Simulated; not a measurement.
**HfH6O4: molecular dynamics (part 1 of 3)**

System: HfH6O4.
Method: RKS PBE0-D4/def2-SVP.

It belongs to a series of runs on one base structure; here: dynamics from the highest image of the converged band. Figures and captions count atoms from 1; the log counts them from 0 in places.

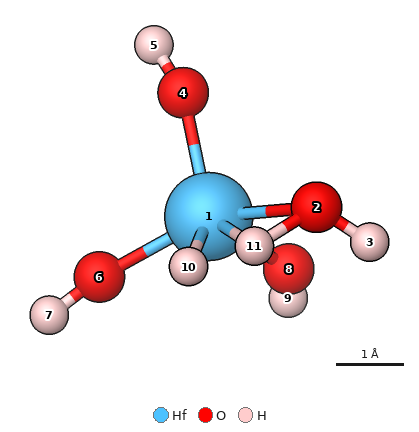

*The input geometry (ball-and-stick view, seen at a tilt; atoms are numbered from 1 in the order of the input). Sticks mark near contacts.*

Bond lengths as drawn: Hf–O 1.93 to 2.17 Å, H–Hf 2.09 to 2.12 Å and H–O 0.95 to 1.22 Å.

### Input file
```yaml
crystal:
  periodic: [false, false, false]
  atoms:
    - { symbol: Hf, position_ang: [0.08391, 0.064732, 0.14155] }
    - { symbol: O, position_ang: [0.626465, -0.001173, 2.241037] }
    - { symbol: H, position_ang: [0.066203, -0.444945, 2.888923] }
    - { symbol: O, position_ang: [1.760955, -0.412599, -0.682419] }
    - { symbol: H, position_ang: [2.310603, -0.645419, -1.428741] }
    - { symbol: O, position_ang: [-0.855777, 1.069189, -1.217215] }
    - { symbol: H, position_ang: [-1.339578, 1.780381, -1.631685] }
    - { symbol: O, position_ang: [-1.142466, -1.42733, 0.398637] }
    - { symbol: H, position_ang: [-1.838036, -1.90761, -0.05161] }
    - { symbol: H, position_ang: [0.019783, 1.838247, 1.23616] }
    - { symbol: H, position_ang: [0.282639, 1.136827, 1.958267] }
basis:
  gaussian: { orbitals: def2-SVP }
hamiltonian:
  xc: pbe0
  dispersion: d4
md:
  timestep: 0.5
  n_steps: 200
  ensemble: nve
  temperature: 300.0
  initial_velocities: maxwell_boltzmann
  seed: 2897
```

Command:
```bash
dft run input.yaml --threads 4 --pin off --max-ram 5120MiB --backend cpu --events-out ev --progress --plain --runs-dir out
```

### The program's output
```
Engine: dft, aarch64-unknown-linux-gnu
Functional definition: PBE0
  parameter a = 0.25
  parameter kappa = 0.804
  parameter beta = 0.06672455060314922
  exchange = (1 - a)*pbe_x(kappa = kappa, mu = beta*pi^2/3) + a*exact_x
  correlation = pbe_c(beta = beta)
1227 factors; integrals over basis functions are off by at most 3.3e-4 eV
mean field evaluation 1: about -9565.8191 eV, gradient 9.7e1 eV
mean field evaluation 2: about -9519.7232 eV, gradient 1.8e2 eV
mean field evaluation 4: about -9581.9100 eV, gradient 7.5e0 eV
mean field evaluation 8: about -9582.0649 eV, gradient 3.4e-1 eV
mean field evaluation 16: about -9582.0652 eV, gradient 8.7e-5 eV
mean field -9582.06521824 eV, -352.1344018133 hartree, gradient 8.7e-5 eV, S^2 0.000000; 0 other end points of the search recorded, 0 dependent functions left out
the calculation of the forces begins
reference -9582.06528116 eV, -352.1344041257 hartree; 25, 25 occupied and 93, 93 virtual orbitals, 1227 factors
md step     0: t =     0.00 fs  T =   300.0 K  F+E_penalty+E_count = -9582.21112474 eV  E_kin = 0.349002 eV  conserved = -9581.86212274 eV  (28 SCF iters)
these checks for a lower state are left out or cut short: starts, cluster_reference, orbital_swaps, neighbouring_geometries, increment
1227 factors; integrals over basis functions are off by at most 3.3e-4 eV
mean field -9582.05080268 eV, -352.1338720513 hartree, gradient 1.3e-5 eV, S^2 0.000000; 0 other end points of the search recorded, 0 dependent functions left out
the calculation of the forces begins
reference -9582.05086555 eV, -352.1338743614 hartree; 25, 25 occupied and 93, 93 virtual orbitals, 1227 factors
md step     1: t =     0.50 fs  T =   287.5 K  F+E_penalty+E_count = -9582.19600207 eV  E_kin = 0.334490 eV  conserved = -9581.86151164 eV  (32 SCF iters, 3 dispersion substeps)
[... from here on the SCF iterations and repeated set-up lines of each step are left out, up to the last step ...]
md step     2: t =     1.00 fs  T =   256.5 K  F+E_penalty+E_count = -9582.15871897 eV  E_kin = 0.298349 eV  conserved = -9581.86036965 eV  (32 SCF iters, 3 dispersion substeps)
md step     3: t =     1.50 fs  T =   221.2 K  F+E_penalty+E_count = -9582.11658683 eV  E_kin = 0.257311 eV  conserved = -9581.85927554 eV  (32 SCF iters, 3 dispersion substeps)
md step     4: t =     2.00 fs  T =   195.9 K  F+E_penalty+E_count = -9582.08653762 eV  E_kin = 0.227863 eV  conserved = -9581.85867428 eV  (32 SCF iters, 3 dispersion substeps)
md step     5: t =     2.50 fs  T =   188.5 K  F+E_penalty+E_count = -9582.07799504 eV  E_kin = 0.219237 eV  conserved = -9581.85875802 eV  (32 SCF iters, 3 dispersion substeps)
md step     6: t =     3.00 fs  T =   197.9 K  F+E_penalty+E_count = -9582.08970521 eV  E_kin = 0.230258 eV  conserved = -9581.85944769 eV  (32 SCF iters, 3 dispersion substeps)
md step     7: t =     3.50 fs  T =   215.3 K  F+E_penalty+E_count = -9582.11091388 eV  E_kin = 0.250460 eV  conserved = -9581.86045360 eV  (33 SCF iters, 3 dispersion substeps)
md step     8: t =     4.00 fs  T =   227.5 K  F+E_penalty+E_count = -9582.12603162 eV  E_kin = 0.264681 eV  conserved = -9581.86135071 eV  (33 SCF iters, 3 dispersion substeps)
md step     9: t =     4.50 fs  T =   223.3 K  F+E_penalty+E_count = -9582.12148690 eV  E_kin = 0.259818 eV  conserved = -9581.86166847 eV  (33 SCF iters, 3 dispersion substeps)
md step    10: t =     5.00 fs  T =   199.4 K  F+E_penalty+E_count = -9582.09307962 eV  E_kin = 0.231999 eV  conserved = -9581.86108071 eV  (33 SCF iters, 3 dispersion substeps)
md step    11: t =     5.50 fs  T =   164.1 K  F+E_penalty+E_count = -9582.05062656 eV  E_kin = 0.190891 eV  conserved = -9581.85973585 eV  (33 SCF iters, 3 dispersion substeps)
md step    12: t =     6.00 fs  T =   134.7 K  F+E_penalty+E_count = -9582.01508386 eV  E_kin = 0.156653 eV  conserved = -9581.85843070 eV  (33 SCF iters, 3 dispersion substeps)
md step    13: t =     6.50 fs  T =   127.3 K  F+E_penalty+E_count = -9582.00626371 eV  E_kin = 0.148119 eV  conserved = -9581.85814455 eV  (32 SCF iters, 3 dispersion substeps)
md step    14: t =     7.00 fs  T =   145.5 K  F+E_penalty+E_count = -9582.02843645 eV  E_kin = 0.169303 eV  conserved = -9581.85913331 eV  (32 SCF iters, 3 dispersion substeps)
md step    15: t =     7.50 fs  T =   177.1 K  F+E_penalty+E_count = -9582.06665304 eV  E_kin = 0.206002 eV  conserved = -9581.86065105 eV  (32 SCF iters, 3 dispersion substeps)
md step    16: t =     8.00 fs  T =   202.8 K  F+E_penalty+E_count = -9582.09761923 eV  E_kin = 0.235935 eV  conserved = -9581.86168386 eV  (32 SCF iters, 3 dispersion substeps)
md step    17: t =     8.50 fs  T =   209.0 K  F+E_penalty+E_count = -9582.10489457 eV  E_kin = 0.243149 eV  conserved = -9581.86174571 eV  (30 SCF iters, 3 dispersion substeps)
md step    18: t =     9.00 fs  T =   194.1 K  F+E_penalty+E_count = -9582.08675745 eV  E_kin = 0.225761 eV  conserved = -9581.86099684 eV  (32 SCF iters, 3 dispersion substeps)
md step    19: t =     9.50 fs  T =   167.1 K  F+E_penalty+E_count = -9582.05429389 eV  E_kin = 0.194368 eV  conserved = -9581.85992606 eV  (31 SCF iters, 3 dispersion substeps)
md step    20: t =    10.00 fs  T =   141.8 K  F+E_penalty+E_count = -9582.02401364 eV  E_kin = 0.164973 eV  conserved = -9581.85904072 eV  (32 SCF iters, 3 dispersion substeps)
md step    21: t =    10.50 fs  T =   129.9 K  F+E_penalty+E_count = -9582.00983970 eV  E_kin = 0.151155 eV  conserved = -9581.85868500 eV  (32 SCF iters, 3 dispersion substeps)
md step    22: t =    11.00 fs  T =   136.3 K  F+E_penalty+E_count = -9582.01754398 eV  E_kin = 0.158585 eV  conserved = -9581.85895880 eV  (32 SCF iters, 3 dispersion substeps)
md step    23: t =    11.50 fs  T =   157.6 K  F+E_penalty+E_count = -9582.04304637 eV  E_kin = 0.183323 eV  conserved = -9581.85972297 eV  (32 SCF iters, 3 dispersion substeps)
md step    24: t =    12.00 fs  T =   183.9 K  F+E_penalty+E_count = -9582.07457807 eV  E_kin = 0.213913 eV  conserved = -9581.86066462 eV  (33 SCF iters, 3 dispersion substeps)
md step    25: t =    12.50 fs  T =   203.2 K  F+E_penalty+E_count = -9582.09771536 eV  E_kin = 0.236341 eV  conserved = -9581.86137457 eV  (33 SCF iters, 3 dispersion substeps)
md step    26: t =    13.00 fs  T =   206.7 K  F+E_penalty+E_count = -9582.10195003 eV  E_kin = 0.240505 eV  conserved = -9581.86144533 eV  (33 SCF iters, 3 dispersion substeps)
md step    27: t =    13.50 fs  T =   194.5 K  F+E_penalty+E_count = -9582.08696609 eV  E_kin = 0.226286 eV  conserved = -9581.86068000 eV  (33 SCF iters, 3 dispersion substeps)
md step    28: t =    14.00 fs  T =   176.9 K  F+E_penalty+E_count = -9582.06523415 eV  E_kin = 0.205846 eV  conserved = -9581.85938814 eV  (33 SCF iters, 3 dispersion substeps)
md step    29: t =    14.50 fs  T =   170.5 K  F+E_penalty+E_count = -9582.05677314 eV  E_kin = 0.198357 eV  conserved = -9581.85841608 eV  (33 SCF iters, 3 dispersion substeps)
md step    30: t =    15.00 fs  T =   187.2 K  F+E_penalty+E_count = -9582.07632271 eV  E_kin = 0.217772 eV  conserved = -9581.85855035 eV  (32 SCF iters, 3 dispersion substeps)
md step    31: t =    15.50 fs  T =   225.4 K  F+E_penalty+E_count = -9582.12189968 eV  E_kin = 0.262159 eV  conserved = -9581.85974095 eV  (32 SCF iters, 3 dispersion substeps)
md step    32: t =    16.00 fs  T =   270.3 K  F+E_penalty+E_count = -9582.17558698 eV  E_kin = 0.314461 eV  conserved = -9581.86112592 eV  (32 SCF iters, 3 dispersion substeps)
md step    33: t =    16.50 fs  T =   304.5 K  F+E_penalty+E_count = -9582.21610200 eV  E_kin = 0.354267 eV  conserved = -9581.86183531 eV  (32 SCF iters, 3 dispersion substeps)
md step    34: t =    17.00 fs  T =   318.1 K  F+E_penalty+E_count = -9582.23169529 eV  E_kin = 0.370110 eV  conserved = -9581.86158512 eV  (32 SCF iters, 3 dispersion substeps)
md step    35: t =    17.50 fs  T =   313.0 K  F+E_penalty+E_count = -9582.22475007 eV  E_kin = 0.364116 eV  conserved = -9581.86063357 eV  (32 SCF iters, 3 dispersion substeps)
md step    36: t =    18.00 fs  T =   300.3 K  F+E_penalty+E_count = -9582.20878421 eV  E_kin = 0.349303 eV  conserved = -9581.85948131 eV  (29 SCF iters, 3 dispersion substeps)
md step    37: t =    18.50 fs  T =   294.6 K  F+E_penalty+E_count = -9582.20140110 eV  E_kin = 0.342774 eV  conserved = -9581.85862747 eV  (32 SCF iters, 3 dispersion substeps)
md step    38: t =    19.00 fs  T =   307.5 K  F+E_penalty+E_count = -9582.21615576 eV  E_kin = 0.357747 eV  conserved = -9581.85840924 eV  (32 SCF iters, 3 dispersion substeps)
md step    39: t =    19.50 fs  T =   342.0 K  F+E_penalty+E_count = -9582.25675688 eV  E_kin = 0.397836 eV  conserved = -9581.85892097 eV  (32 SCF iters, 3 dispersion substeps)
md step    40: t =    20.00 fs  T =   391.5 K  F+E_penalty+E_count = -9582.31544953 eV  E_kin = 0.455447 eV  conserved = -9581.86000241 eV  (32 SCF iters, 3 dispersion substeps)
md step    41: t =    20.50 fs  T =   442.2 K  F+E_penalty+E_count = -9582.37566385 eV  E_kin = 0.514398 eV  conserved = -9581.86126583 eV  (32 SCF iters, 3 dispersion substeps)
md step    42: t =    21.00 fs  T =   478.1 K  F+E_penalty+E_count = -9582.41834860 eV  E_kin = 0.556194 eV  conserved = -9581.86215494 eV  (32 SCF iters, 3 dispersion substeps)
md step    43: t =    21.50 fs  T =   488.9 K  F+E_penalty+E_count = -9582.43080988 eV  E_kin = 0.568705 eV  conserved = -9581.86210441 eV  (32 SCF iters, 3 dispersion substeps)
md step    44: t =    22.00 fs  T =   476.5 K  F+E_penalty+E_count = -9582.41518575 eV  E_kin = 0.554281 eV  conserved = -9581.86090503 eV  (32 SCF iters, 3 dispersion substeps)
md step    45: t =    22.50 fs  T =   457.1 K  F+E_penalty+E_count = -9582.39089347 eV  E_kin = 0.531770 eV  conserved = -9581.85912323 eV  (32 SCF iters, 3 dispersion substeps)
md step    46: t =    23.00 fs  T =   453.4 K  F+E_penalty+E_count = -9582.38538794 eV  E_kin = 0.527401 eV  conserved = -9581.85798721 eV  (31 SCF iters, 3 dispersion substeps)
md step    47: t =    23.50 fs  T =   479.1 K  F+E_penalty+E_count = -9582.41579753 eV  E_kin = 0.557389 eV  conserved = -9581.85840866 eV  (32 SCF iters, 3 dispersion substeps)
md step    48: t =    24.00 fs  T =   529.2 K  F+E_penalty+E_count = -9582.47570644 eV  E_kin = 0.615639 eV  conserved = -9581.86006733 eV  (33 SCF iters, 3 dispersion substeps)
md step    49: t =    24.50 fs  T =   582.9 K  F+E_penalty+E_count = -9582.53983296 eV  E_kin = 0.678092 eV  conserved = -9581.86174135 eV  (33 SCF iters, 3 dispersion substeps)
md step    50: t =    25.00 fs  T =   618.6 K  F+E_penalty+E_count = -9582.58204043 eV  E_kin = 0.719611 eV  conserved = -9581.86242983 eV  (30 SCF iters, 3 dispersion substeps)
md step    51: t =    25.50 fs  T =   626.5 K  F+E_penalty+E_count = -9582.59076586 eV  E_kin = 0.728816 eV  conserved = -9581.86195017 eV  (31 SCF iters, 3 dispersion substeps)
md step    52: t =    26.00 fs  T =   611.9 K  F+E_penalty+E_count = -9582.57253352 eV  E_kin = 0.711796 eV  conserved = -9581.86073781 eV  (32 SCF iters, 3 dispersion substeps)
md step    53: t =    26.50 fs  T =   589.9 K  F+E_penalty+E_count = -9582.54566112 eV  E_kin = 0.686240 eV  conserved = -9581.85942097 eV  (31 SCF iters, 3 dispersion substeps)
md step    54: t =    27.00 fs  T =   577.6 K  F+E_penalty+E_count = -9582.53045552 eV  E_kin = 0.671912 eV  conserved = -9581.85854336 eV  (31 SCF iters, 3 dispersion substeps)
md step    55: t =    27.50 fs  T =   586.4 K  F+E_penalty+E_count = -9582.54058083 eV  E_kin = 0.682146 eV  conserved = -9581.85843493 eV  (29 SCF iters, 3 dispersion substeps)
md step    56: t =    28.00 fs  T =   617.8 K  F+E_penalty+E_count = -9582.57780422 eV  E_kin = 0.718653 eV  conserved = -9581.85915080 eV  (31 SCF iters, 3 dispersion substeps)
md step    57: t =    28.50 fs  T =   662.4 K  F+E_penalty+E_count = -9582.63107117 eV  E_kin = 0.770626 eV  conserved = -9581.86044513 eV  (31 SCF iters, 3 dispersion substeps)
md step    58: t =    29.00 fs  T =   703.7 K  F+E_penalty+E_count = -9582.68044557 eV  E_kin = 0.818657 eV  conserved = -9581.86178849 eV  (31 SCF iters, 3 dispersion substeps)
md step    59: t =    29.50 fs  T =   724.8 K  F+E_penalty+E_count = -9582.70563998 eV  E_kin = 0.843155 eV  conserved = -9581.86248500 eV  (31 SCF iters, 3 dispersion substeps)
md step    60: t =    30.00 fs  T =   717.7 K  F+E_penalty+E_count = -9582.69689463 eV  E_kin = 0.834910 eV  conserved = -9581.86198469 eV  (31 SCF iters, 3 dispersion substeps)
md step    61: t =    30.50 fs  T =   689.9 K  F+E_penalty+E_count = -9582.66295360 eV  E_kin = 0.802566 eV  conserved = -9581.86038768 eV  (31 SCF iters, 3 dispersion substeps)
md step    62: t =    31.00 fs  T =   662.0 K  F+E_penalty+E_count = -9582.62877222 eV  E_kin = 0.770083 eV  conserved = -9581.85868919 eV  (32 SCF iters, 3 dispersion substeps)
md step    63: t =    31.50 fs  T =   655.0 K  F+E_penalty+E_count = -9582.62019618 eV  E_kin = 0.762042 eV  conserved = -9581.85815406 eV  (32 SCF iters, 3 dispersion substeps)
md step    64: t =    32.00 fs  T =   675.8 K  F+E_penalty+E_count = -9582.64530604 eV  E_kin = 0.786136 eV  conserved = -9581.85916967 eV  (33 SCF iters, 3 dispersion substeps)
md step    65: t =    32.50 fs  T =   711.6 K  F+E_penalty+E_count = -9582.68874490 eV  E_kin = 0.827842 eV  conserved = -9581.86090287 eV  (33 SCF iters, 3 dispersion substeps)
md step    66: t =    33.00 fs  T =   740.7 K  F+E_penalty+E_count = -9582.72389181 eV  E_kin = 0.861742 eV  conserved = -9581.86214949 eV  (33 SCF iters, 3 dispersion substeps)
md step    67: t =    33.50 fs  T =   746.7 K  F+E_penalty+E_count = -9582.73096236 eV  E_kin = 0.868679 eV  conserved = -9581.86228339 eV  (31 SCF iters, 3 dispersion substeps)
md step    68: t =    34.00 fs  T =   726.9 K  F+E_penalty+E_count = -9582.70704114 eV  E_kin = 0.845601 eV  conserved = -9581.86144011 eV  (31 SCF iters, 3 dispersion substeps)
md step    69: t =    34.50 fs  T =   691.5 K  F+E_penalty+E_count = -9582.66456261 eV  E_kin = 0.804401 eV  conserved = -9581.86016156 eV  (30 SCF iters, 3 dispersion substeps)
md step    70: t =    35.00 fs  T =   656.8 K  F+E_penalty+E_count = -9582.62311061 eV  E_kin = 0.764069 eV  conserved = -9581.85904139 eV  (31 SCF iters, 3 dispersion substeps)
md step    71: t =    35.50 fs  T =   637.5 K  F+E_penalty+E_count = -9582.60012855 eV  E_kin = 0.741589 eV  conserved = -9581.85853928 eV  (31 SCF iters, 3 dispersion substeps)
md step    72: t =    36.00 fs  T =   640.2 K  F+E_penalty+E_count = -9582.60359396 eV  E_kin = 0.744727 eV  conserved = -9581.85886730 eV  (31 SCF iters, 3 dispersion substeps)
md step    73: t =    36.50 fs  T =   660.7 K  F+E_penalty+E_count = -9582.62855272 eV  E_kin = 0.768661 eV  conserved = -9581.85989167 eV  (31 SCF iters, 3 dispersion substeps)
md step    74: t =    37.00 fs  T =   686.0 K  F+E_penalty+E_count = -9582.65923979 eV  E_kin = 0.798108 eV  conserved = -9581.86113190 eV  (30 SCF iters, 3 dispersion substeps)
md step    75: t =    37.50 fs  T =   700.4 K  F+E_penalty+E_count = -9582.67674445 eV  E_kin = 0.814809 eV  conserved = -9581.86193514 eV  (31 SCF iters, 3 dispersion substeps)
md step    76: t =    38.00 fs  T =   694.0 K  F+E_penalty+E_count = -9582.66915002 eV  E_kin = 0.807323 eV  conserved = -9581.86182738 eV  (32 SCF iters, 3 dispersion substeps)
md step    77: t =    38.50 fs  T =   668.6 K  F+E_penalty+E_count = -9582.63862333 eV  E_kin = 0.777763 eV  conserved = -9581.86086050 eV  (32 SCF iters, 3 dispersion substeps)
md step    78: t =    39.00 fs  T =   636.8 K  F+E_penalty+E_count = -9582.60040954 eV  E_kin = 0.740793 eV  conserved = -9581.85961638 eV  (31 SCF iters, 3 dispersion substeps)
md step    79: t =    39.50 fs  T =   614.7 K  F+E_penalty+E_count = -9582.57387295 eV  E_kin = 0.715059 eV  conserved = -9581.85881413 eV  (32 SCF iters, 3 dispersion substeps)
md step    80: t =    40.00 fs  T =   612.4 K  F+E_penalty+E_count = -9582.57137708 eV  E_kin = 0.712467 eV  conserved = -9581.85891022 eV  (32 SCF iters, 3 dispersion substeps)
md step    81: t =    40.50 fs  T =   628.8 K  F+E_penalty+E_count = -9582.59129998 eV  E_kin = 0.731457 eV  conserved = -9581.85984267 eV  (32 SCF iters, 3 dispersion substeps)
md step    82: t =    41.00 fs  T =   651.8 K  F+E_penalty+E_count = -9582.61920773 eV  E_kin = 0.758212 eV  conserved = -9581.86099549 eV  (32 SCF iters, 3 dispersion substeps)
md step    83: t =    41.50 fs  T =   666.7 K  F+E_penalty+E_count = -9582.63720916 eV  E_kin = 0.775577 eV  conserved = -9581.86163266 eV  (30 SCF iters, 3 dispersion substeps)
md step    84: t =    42.00 fs  T =   665.0 K  F+E_penalty+E_count = -9582.63505516 eV  E_kin = 0.773622 eV  conserved = -9581.86143351 eV  (31 SCF iters, 3 dispersion substeps)
md step    85: t =    42.50 fs  T =   648.7 K  F+E_penalty+E_count = -9582.61522354 eV  E_kin = 0.754624 eV  conserved = -9581.86060003 eV  (31 SCF iters, 3 dispersion substeps)
md step    86: t =    43.00 fs  T =   628.0 K  F+E_penalty+E_count = -9582.59018253 eV  E_kin = 0.730567 eV  conserved = -9581.85961558 eV  (31 SCF iters, 3 dispersion substeps)
```

Run time: the PBE0-D4/def2-SVP dynamics run behind this (11 atoms in its input) took 7 min of wall time on 4 threads of Arm Neoverse V1, with a peak memory of 0.28 GiB. The host was shared, and the program was a development build.
